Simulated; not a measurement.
# Na on Ag(111): change of the work function, part 3 of 4

Wanted: Δφ(θ) for Na/Ag(111), starting from the fcc site.

Plane-wave DFT, PBE, built-in PAW.

So far, work function, upper face (eV): step 2 (the clean slab) 4.47; step 3 (37 atoms, coverage 0.111 ML, cell 3x3) 2.63.

## 4. The covered slab, k-mesh 6×6×1, coverage 0.25 ML

System of this step: Na/Ag(111). The cell holds 17 atoms: 16 Ag and 1 Na. Cell: a = 5.784 Å, b = 5.784 Å, c = 27.895 Å, α = 90.0°, β = 90.0°, γ = 60.0°. Vacuum lies along c.

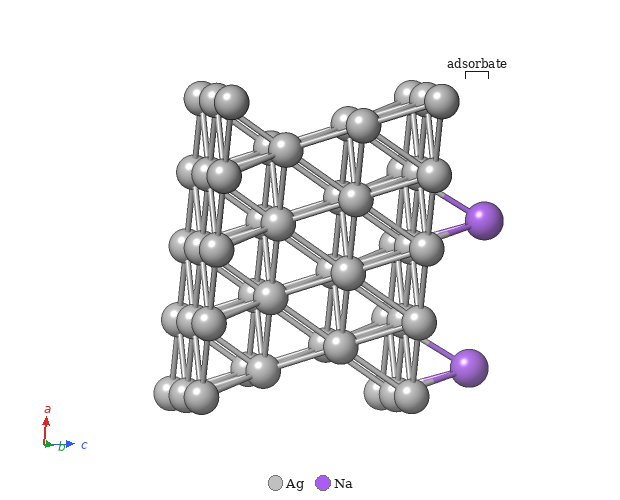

The cell of this step (silver light grey, sodium purple). 2×1×1 cells are drawn. Some periodic images of atoms are drawn too.

Another coverage, to see how the dipoles act on each other as their distance changes.

File input.yaml:

```yaml
crystal:
  lattice:
    - [5.7841334702, 1.0e-10, 0.0]
    - [2.892066735, 5.0092065241, 0.0]
    - [0.0, 0.0, 27.894940989]
  atoms:
    - { symbol: Ag, position: [0.0, 0.0, 0.3226391482] }
    - { symbol: Ag, position: [0.1666666667, 0.1666666667, 0.4072911503] }
    - { symbol: Ag, position: [0.3333333333, 0.3333333333, 0.4929224633] }
    - { symbol: Ag, position: [0.0, 0.0, 0.5793610126] }
    - { symbol: Ag, position: [0.0, 0.5, 0.3226391482] }
    - { symbol: Ag, position: [0.1666666667, 0.6666666667, 0.4072911503] }
    - { symbol: Ag, position: [0.3333333333, 0.8333333333, 0.4929224633] }
    - { symbol: Ag, position: [0.0, 0.5, 0.5793610126] }
    - { symbol: Ag, position: [0.5, 0.0, 0.3226391482] }
    - { symbol: Ag, position: [0.6666666667, 0.1666666667, 0.4072911503] }
    - { symbol: Ag, position: [0.8333333333, 0.3333333333, 0.4929224633] }
    - { symbol: Ag, position: [0.5, 0.0, 0.5793610126] }
    - { symbol: Ag, position: [0.5, 0.5, 0.3226391482] }
    - { symbol: Ag, position: [0.6666666667, 0.6666666667, 0.4072911503] }
    - { symbol: Ag, position: [0.8333333333, 0.8333333333, 0.4929224633] }
    - { symbol: Ag, position: [0.5, 0.5, 0.5793610126] }
    - { symbol: Na, position: [0.1666666667, 0.1666666667, 0.6773608518] }
kpoints:
  mp_grid: { grid: [6, 6, 1] }
hamiltonian:
  xc: pbe
scf:
  occupations: { method: fermi_dirac, width: 0.1 }
  convergence: { dr2_threshold: 1.0e-08 }
efield:
  axis: 3
  dipole_correction: true
  ramp_position: 0.97
  ramp_width: 0.06
relax:
  f_tol: 0.02
  max_steps: 60
  constraints: [{ sites: [0, 1, 4, 5, 8, 9, 12, 13] }]
output:
  dos: { projected: true, e_range: [-8, 4] }
  write_potential: true
  write_density: true
  volumetric_format: npy
  elf: true
```

Launch:

```sh
dft run input.yaml --threads 4 --pin off --max-ram 16384MiB --backend cpu --events-out ev --progress --plain --runs-dir out
```

Numbers of over 12 decimals in the logs are rounded to 6 here.

The program printed:

```text
[...]
Crystal: 17 atoms, lattice volume = 808.226 Å³
Basis set: ecut = 420 eV, 15873 PW (Γ), exchange–correlation on 80×80×384 points (8 copies of the dense FFT grid, shifted against one another)
Bands: 188, of which v1, the nominal top of the filled ones, is band 157 counted from 1 (156 counted from 0)
Symmetry: 6 space group operations
[...]
k-points: 7 of 36 (time reversal used)
[...]
SCF iter   1: F=—  HF=-122933.050594 eV  |F-HF|=—  |Δ(HF+E_count)|=         —  Δρ=2.61e-3  dr2=2.60e0  ethr=1.77e-3  p=0.544 e·Å  D=1.22e-1 V/Å  ΔV_dip=-3.39 eV  dr2_dipole=2.08e0  V_vac-E_F(+/−)=1.13/4.53 eV  ⟨swp⟩=6.1  Hψ=5102  notcnv=0  defer=72
[...]
SCF iter  12: F=-122932.903471 eV  HF=-122932.903471 eV  |F-HF|=1.66e-9  |Δ(HF+E_count)|=   1.11e-8  Δρ=4.47e-7  dr2=2.87e-9  ethr=3.19e-12  p=0.385 e·Å  D=8.63e-2 V/Å  ΔV_dip=-2.41 eV  dr2_dipole=8.40e-10  V_vac-E_F(+/−)=2.02/4.43 eV  ⟨swp⟩=14.3  Hψ=9059  notcnv=0
SCF 1 converged in 12 iterations: F = -122932.903471 eV  dr2 = 2.87e-9
[...]
relax step   1: F+E_penalty+E_count = -122932.90347076 eV  Δ(F+E_penalty+E_count) = +0.000e0 eV  max|allowed force component| = 4.313e-1 eV/Å  Δτ_max = 0.0000 Å  (12 SCF iters, accepted)
[...]
SCF iter   9: F=-122932.943284 eV  HF=-122932.943284 eV  |F-HF|=4.95e-10  |Δ(HF+E_count)|=   6.42e-9  Δρ=5.81e-7  dr2=3.19e-9  ethr=3.19e-12  p=0.392 e·Å  D=8.78e-2 V/Å  ΔV_dip=-2.45 eV  dr2_dipole=2.28e-10  V_vac-E_F(+/−)=1.98/4.43 eV  ⟨swp⟩=8.1  Hψ=7245  notcnv=0
SCF 2 converged in 9 iterations: F = -122932.943284 eV  dr2 = 3.19e-9
relax step   2: F+E_penalty+E_count = -122932.94328397 eV  Δ(F+E_penalty+E_count) = -3.981e-2 eV  max|allowed force component| = 3.521e-1 eV/Å  Δτ_max = 0.0914 Å  (9 SCF iters, accepted)
SCF iter   1: F=—  HF=-122932.982329 eV  |F-HF|=—  |Δ(HF+E_count)|=         —  Δρ=7.29e-4  dr2=1.08e-2  ethr=6.71e-5  p=0.392 e·Å  D=8.78e-2 V/Å  ΔV_dip=-2.45 eV  dr2_dipole=1.41e-4  V_vac-E_F(+/−)=1.98/4.43 eV  ⟨swp⟩=5.7  Hψ=2922  notcnv=0  defer=91
[...]
SCF iter   9: F=-122932.981697 eV  HF=-122932.981697 eV  |F-HF|=3.04e-9  |Δ(HF+E_count)|=   1.31e-8  Δρ=5.59e-7  dr2=6.05e-9  ethr=3.19e-12  p=0.398 e·Å  D=8.91e-2 V/Å  ΔV_dip=-2.48 eV  dr2_dipole=1.40e-9  V_vac-E_F(+/−)=1.94/4.42 eV  ⟨swp⟩=13.0  Hψ=8421  notcnv=0
SCF 3 converged in 9 iterations: F = -122932.981697 eV  dr2 = 6.05e-9
[...]
relax step   3: F+E_penalty+E_count = -122932.98169655 eV  Δ(F+E_penalty+E_count) = -3.841e-2 eV  max|allowed force component| = 1.014e-1 eV/Å  Δτ_max = 0.1949 Å  (9 SCF iters, accepted)
[...]
relax step   4: F+E_penalty+E_count = -122932.98385141 eV  Δ(F+E_penalty+E_count) = -2.155e-3 eV  max|allowed force component| = 2.767e-2 eV/Å  Δτ_max = 0.0364 Å  (9 SCF iters, accepted)
SCF iter   1: F=—  HF=-122932.983757 eV  |F-HF|=—  |Δ(HF+E_count)|=         —  Δρ=2.36e-4  dr2=5.42e-4  ethr=1.73e-6  p=0.397 e·Å  D=8.88e-2 V/Å  ΔV_dip=-2.48 eV  dr2_dipole=1.43e-5  V_vac-E_F(+/−)=1.94/4.42 eV  ⟨swp⟩=3.0  Hψ=2451  notcnv=0  defer=116
[...]
SCF iter   8: F=-122932.984258 eV  HF=-122932.984258 eV  |F-HF|=3.10e-9  |Δ(HF+E_count)|=   1.86e-9  Δρ=6.97e-7  dr2=6.79e-9  ethr=3.19e-12  p=0.397 e·Å  D=8.89e-2 V/Å  ΔV_dip=-2.48 eV  dr2_dipole=1.30e-9  V_vac-E_F(+/−)=1.94/4.42 eV  ⟨swp⟩=10.0  Hψ=9026  notcnv=0
SCF 5 converged in 8 iterations: F = -122932.984258 eV  dr2 = 6.79e-9
relax step   5: F+E_penalty+E_count = -122932.98425781 eV  Δ(F+E_penalty+E_count) = -4.064e-4 eV  max|allowed force component| = 2.143e-3 eV/Å  Δτ_max = 0.0151 Å  (8 SCF iters, accepted)
[...]
SCF converged after 8 iterations
Free energy (F): -122932.984258 eV
[...]
Internal energy: -122932.771134 eV  (E = F + TS)
E sigma→0 (E₀):  -122932.877696 eV
Entropy (-TS):   -0.213124 eV (-12.537 meV/atom)
Fermi energy:    4.027854 eV
Dipole field:    D = 0.088890 V/Å  (p = 0.397032 e·Å, saw-weighted, corrected)
Work function:   Φ+ = 1.9375 eV   Φ− = 4.4171 eV
[...]
--- Forces (eV/Å), atoms counted from 1 ---
  atom   1  Ag    -0.00374637    -0.00216297    -0.13986083
  atom   2  Ag     0.00000000    -0.00000000     0.17483593
  atom   3  Ag     0.00079534     0.00045919     0.00084441
  atom   4  Ag    -0.00086704    -0.00050059     0.00000568
  atom   5  Ag    -0.00000000     0.00432593    -0.13986083
  atom   6  Ag     0.01360248    -0.00785339     0.12995314
  atom   7  Ag     0.00000000    -0.00091838     0.00084441
  atom   8  Ag    -0.00000000     0.00100117     0.00000568
  atom   9  Ag     0.00374637    -0.00216297    -0.13986083
  atom  10  Ag    -0.00000000     0.01570679     0.12995314
  atom  11  Ag    -0.00079534     0.00045919     0.00084441
  atom  12  Ag     0.00086704    -0.00050059     0.00000568
  atom  13  Ag     0.00000000    -0.00000000    -0.14408883
  atom  14  Ag    -0.01360248    -0.00785339     0.12995314
  atom  15  Ag    -0.00000000     0.00000000    -0.00057178
  atom  16  Ag    -0.00000000     0.00000000    -0.00214277
  atom  17  Na    -0.00000000     0.00000000    -0.00085012
  max |Σ_I F_I| component: 9.62e-6 eV/Å
--- Band table (eV; the first three rows and the last of 7) ---
  k-point 0: bands = [... 153 lower, 4.0895, 4.0971, 4.0971, 4.7751, 4.8234, 4.8485, 4.8485, 5.3206, ... 27 higher]
  k-point 1: bands = [... 153 lower, 3.3575, 3.8961, 3.9012, 4.0736, 4.5220, 4.5450, 4.7001, 5.0020, ... 27 higher]
  k-point 2: bands = [... 153 lower, 3.3260, 3.4385, 3.7237, 3.7260, 4.3831, 4.3913, 4.7947, 5.4320, ... 27 higher]
  k-point 6: bands = [... 153 lower, 1.4938, 2.8471, 2.9282, 2.9319, 4.7152, 4.9108, 4.9515, 5.8633, ... 27 higher]
--- Relaxed structure (5 steps of the walk, 5 accepted, 0 SCFs on fresh bases) ---
  F+E_penalty+E_count = -122932.98425781 eV   max|allowed force component| = 2.143e-3 eV/Å
  atoms:
[...]
- { symbol: Ag, position: [0.166667, 0.166667, 0.407291] }
    - { symbol: Ag, position: [0.334038, 0.334038, 0.493273] }
    - { symbol: Ag, position: [-0.00108956, -0.00108956, 0.579096] }
    - { symbol: Ag, position: [0.0, 0.500000, 0.322639] }
    - { symbol: Ag, position: [0.166667, 0.666667, 0.407291] }
    - { symbol: Ag, position: [0.334038, 0.831923, 0.493273] }
    - { symbol: Ag, position: [-0.00108956, 0.502179, 0.579096] }
    - { symbol: Ag, position: [0.5, -1.795949010166454e-17, 0.322639] }
    - { symbol: Ag, position: [0.666667, 0.166667, 0.407291] }
    - { symbol: Ag, position: [0.831923, 0.334038, 0.493273] }
    - { symbol: Ag, position: [0.502179, -0.00108956, 0.579096] }
    - { symbol: Ag, position: [0.500000, 0.500000, 0.322639] }
    - { symbol: Ag, position: [0.666667, 0.666667, 0.407291] }
    - { symbol: Ag, position: [0.833333, 0.833333, 0.492570] }
    - { symbol: Ag, position: [0.500000, 0.500000, 0.583753] }
    - { symbol: Na, position: [0.166667, 0.166667, 0.666696] }
```

It took 2.7 min on 4 threads of Arm Neoverse V1, shared host; peak memory 3.5 GiB; 11 min of CPU time.

Step by step:

| step | energy less that of the first step (eV) | largest force component (eV/Å) |
| --- | --- | --- |
| 1 | 0.0000 | 0.4313 |
| 2 | -0.0398 | 0.3521 |
| 3 | -0.0782 | 0.1014 |
| 4 | -0.0804 | 0.0277 |
| 5 | -0.0808 | 0.0021 |

Forces are held to the 6 operations that the run works with; a distortion that breaks them can't arise in this run.

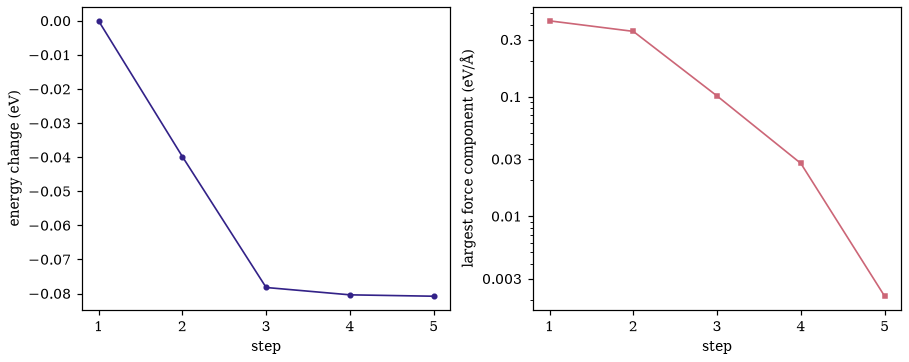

Energy and largest force along the relaxation.

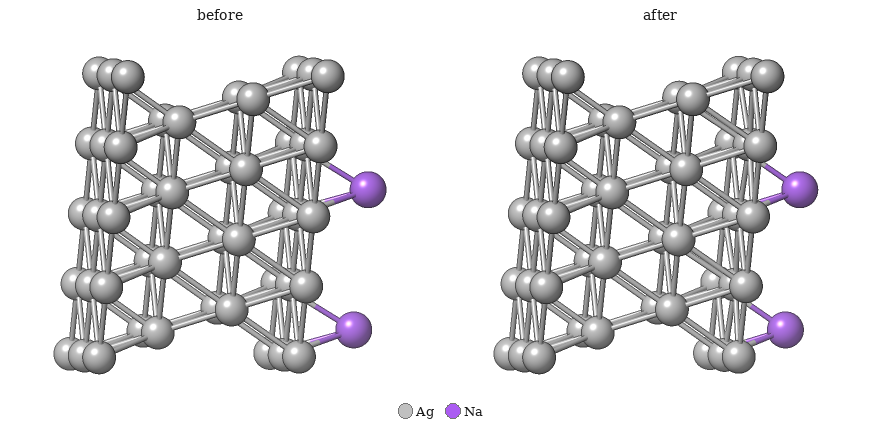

The structure before and after the relaxation, drawn at the same scale.

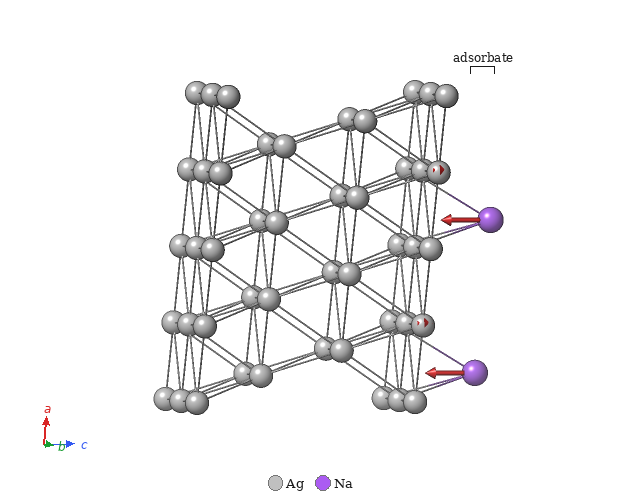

Displacements in the relaxation, exaggerated; the longest in the cell stands for 0.30 Å. 2×1×1 cells are drawn. Some periodic images of atoms are drawn too.

The atoms that moved most (Å):

| atom | dx | dy | dz | length |
| --- | --- | --- | --- | --- |
| Na17 | 0.000 | 0.000 | -0.298 | 0.298 |
| Ag16 | 0.000 | 0.000 | 0.123 | 0.123 |
| Ag4 | -0.009 | -0.005 | -0.007 | 0.013 |
| Ag12 | 0.009 | -0.005 | -0.007 | 0.013 |
| Ag8 | 0.000 | 0.011 | -0.007 | 0.013 |
| Ag11 | -0.006 | 0.004 | 0.010 | 0.012 |
| Ag3 | 0.006 | 0.004 | 0.010 | 0.012 |
| Ag7 | 0.000 | -0.007 | 0.010 | 0.012 |

Final coordinates:

```xyz
17
Lattice="5.7841 0.0000 0.0000 2.8921 5.0092 0.0000 0.0000 0.0000 27.8949" Properties=species:S:1:pos:R:3
Ag    0.0000    0.0000    9.0000
Ag    1.4460    0.8349   11.3614
Ag    2.8982    1.6733   13.7598
Ag   -0.0095   -0.0055   16.1538
Ag    1.4460    2.5046    9.0000
Ag    2.8921    3.3395   11.3614
Ag    4.3381    4.1673   13.7598
Ag    1.4460    2.5155   16.1538
Ag    2.8921    0.0000    9.0000
Ag    4.3381    0.8349   11.3614
Ag    5.7780    1.6733   13.7598
Ag    2.9015   -0.0055   16.1538
Ag    4.3381    2.5046    9.0000
Ag    5.7841    3.3395   11.3614
Ag    7.2302    4.1743   13.7402
Ag    4.3381    2.5046   16.2837
Na    1.4460    0.8349   18.5974
```

This step gave:

| Property | Result |
| --- | --- |
| energy at zero smearing | -122932.8777 eV |
| work function, upper face | 1.938 eV |
| work function, lower face | 4.417 eV |
| dipole along the normal | 0.3970 e·Å |
| step between the vacuum levels | -2.480 eV |

Running mean over 2.361 Å of the planar mean; the ramp of the sawtooth is left out. Table of electron's electrostatic potential energy less the Fermi level by z:

| z (Å) | electron's electrostatic potential energy less the Fermi level (eV) |
| --- | --- |
| 4 | 4.42 |
| 5 | 4.41 |
| 6 | 4.34 |
| 7 | 3.45 |
| 8 | -2.29 |
| 9 | -5.89 |
| 10 | -6.06 |
| 11 | -6.07 |
| 12 | -5.91 |
| 13 | -5.86 |
| 14 | -5.94 |
| 15 | -5.57 |
| 16 | -5.91 |
| 17 | -4.03 |
| 18 | 0.343 |
| 19 | 0.760 |
| 20 | 1.36 |
| 21 | 1.82 |
| 22 | 1.91 |
| 23 | 1.93 |
| 24 | 1.94 |

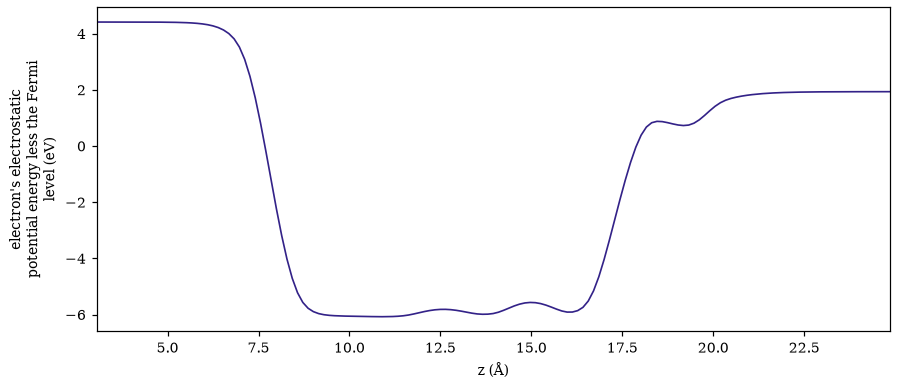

Electron's electrostatic potential energy less the Fermi level against z.

(Continued in part 4 of 4.)

[Logs are printed without paths, hosts, clocks, repeated set-up lines and the standing remarks that a program may print on its own settings, such as how far it seeks lower states.]

[Hosts, paths, dates, database ids (printed as entryN), source tags and the programs' standing remarks are cut or masked in the printed files.]

[Maps of the electrostatic potential energy from the program leave out the sawtooth potential of an applied field or a dipole correction, so their vacuum need not be flat; planar profiles and work functions include it.]
